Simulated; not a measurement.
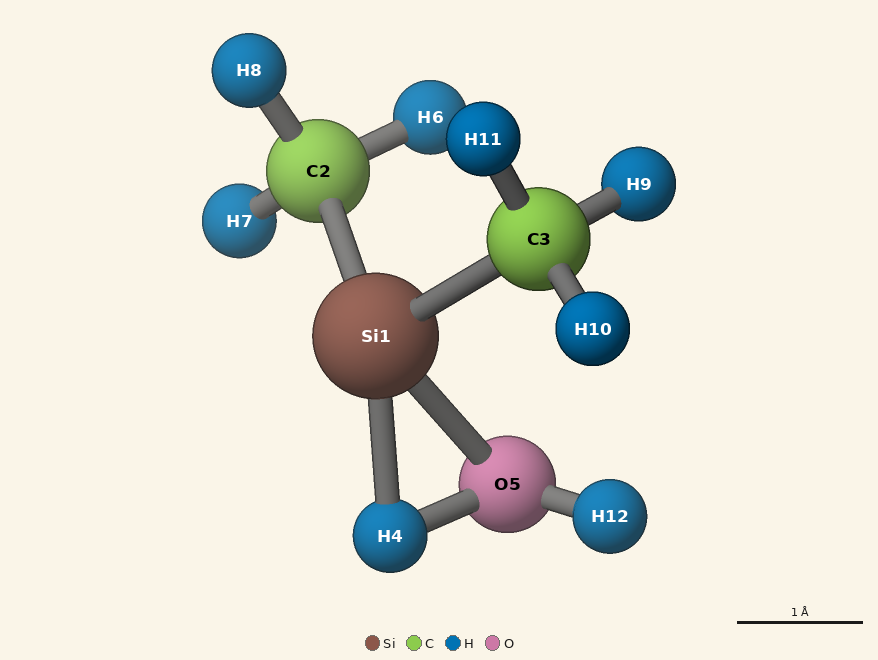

The view is orthographic, and the bar gives the scale. Computed geometry: PBE0-D4/def2-TZVP saddle-point search.

Reconstruct the coordinates (Å) as seen: x to the right, y up, z towards the viewer, origin at the mean of the atomic positions.

```xyz
12
C2H8OSi
Si  -0.58  -0.46   0.23
C   -1.04   0.86  -1.02
C    0.73   0.32   1.34
H   -0.46  -2.06  -0.17
O    0.48  -1.65  -0.86
H   -0.14   1.29  -1.47
H   -1.67   0.46  -1.81
H   -1.59   1.67  -0.53
H    1.53   0.76   0.74
H    1.16  -0.40   2.04
H    0.28   1.12   1.94
H    1.30  -1.91  -0.42
```

The run behind this (12 atoms in its input) needed 41 s on 4 threads of Intel Xeon at 2.5 GHz. The host was shared, and the program was a development build.
